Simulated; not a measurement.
# PaI3: the cost of one run

Computed with an electronic-structure code (DFT PBE+U (U_eff = 1 eV on Pa f), plane waves, PAW, no spin–orbit coupling unless a run says so, unless a step's input says otherwise).

12 further runs of the same task are left out: 12 set aside as unsound or not needed.

### Step 1. The starting structure

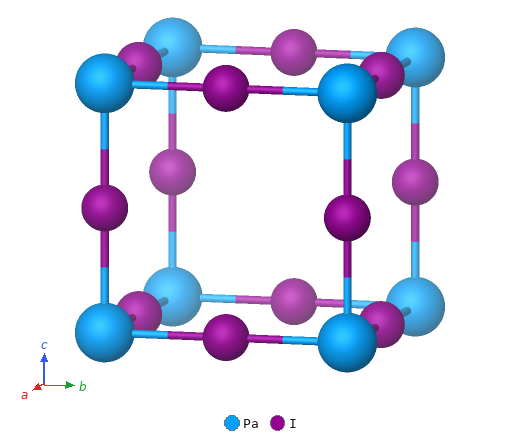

The starting structure, seen slightly off an axis (protactinium blue, iodine purple). Atoms on the faces are drawn again on the opposite ones.

As a file:

```
CELL_PARAMETERS angstrom
6.25051 0.00000 0.00000
0.00000 6.25051 0.00000
0.00000 0.00000 6.25051
ATOMIC_POSITIONS crystal
Pa 0.00000 0.00000 0.00000
I 0.50000 0.00000 0.00000
I 0.00000 0.00000 0.50000
I 0.00000 0.50000 0.00000
```

Magnetic order typed: ferromagnetic.

An earlier series on this cell reached its lowest free state from «random orbitals: fully mixed, first filling», perhaps among other starts.

### Step 2. Random orbitals: single harmonics, second filling

The input, input.yaml:

```yaml
crystal:
  lattice:
    - [6.2505091108, 0.0, 0.0]
    - [0.0, 6.2505091108, 0.0]
    - [0.0, 0.0, 6.2505091108]
  atoms:
    - { symbol: Pa, position: [0.0, 0.0, 0.0], spin: 0.3 }
    - { symbol: I, position: [0.5, 0.0, 0.0] }
    - { symbol: I, position: [0.0, 0.0, 0.5] }
    - { symbol: I, position: [0.0, 0.5, 0.0] }
basis:
  ecutwfc: 420
  ecutrho_ratio: 4
kpoints:
  mp_grid: { grid: [3, 3, 3] }
hamiltonian:
  xc: pbe
  hubbard:
    sites:
      - { site: 0, l: f, u_eff: 1.0, starting_ns: [{ spin: up, occupation_matrix: s0up }, { spin: down, occupation_matrix: s0down }] }
    occupation_matrices:
      s0up:
        matrix:
          - [0.02, 0.0, 0.0, 0.0, 0.0, 0.0, 0.0]
          - [0.0, 0.97, 0.0, 0.0, 0.0, 0.0, 0.0]
          - [0.0, 0.0, 0.02, 0.0, 0.0, 0.0, 0.0]
          - [0.0, 0.0, 0.0, 0.02, 0.0, 0.0, 0.0]
          - [0.0, 0.0, 0.0, 0.0, 0.02, 0.0, 0.0]
          - [0.0, 0.0, 0.0, 0.0, 0.0, 0.02, 0.0]
          - [0.0, 0.0, 0.0, 0.0, 0.0, 0.0, 0.02]
      s0down:
        matrix:
          - [0.02, 0.0, 0.0, 0.0, 0.0, 0.0, 0.0]
          - [0.0, 0.02, 0.0, 0.0, 0.0, 0.0, 0.0]
          - [0.0, 0.0, 0.02, 0.0, 0.0, 0.0, 0.0]
          - [0.0, 0.0, 0.0, 0.02, 0.0, 0.0, 0.0]
          - [0.0, 0.0, 0.0, 0.0, 0.02, 0.0, 0.0]
          - [0.0, 0.0, 0.0, 0.0, 0.0, 0.97, 0.0]
          - [0.0, 0.0, 0.0, 0.0, 0.0, 0.0, 0.02]
    ns_hold: { iters: 12 }
scf:
  occupations: { method: gaussian, width: 0.05 }
  lower_state_search: "off"
  max_iter: 150
output:
  forces: true
  stress: true
  eigenvalues: true
  populations: true
  hubbard: { sites: [{ site: 0, l: f }] }
magnetization:
  spin_polarized: true
```

The typed matrices put 0.97 on the chosen orbitals and 0.02 on the others, and are held for 12 cycles.

The run is started by

```
> dft run input.yaml --threads 4 --pin off --max-ram 6144MiB --backend cpu --events-out ev --progress --plain --runs-dir out
```

**Question.** How long does this run take on 4 threads of Arm Neoverse N1, shared host, and how much memory does it need?

About 95 s, with a peak of 0.92 GiB.
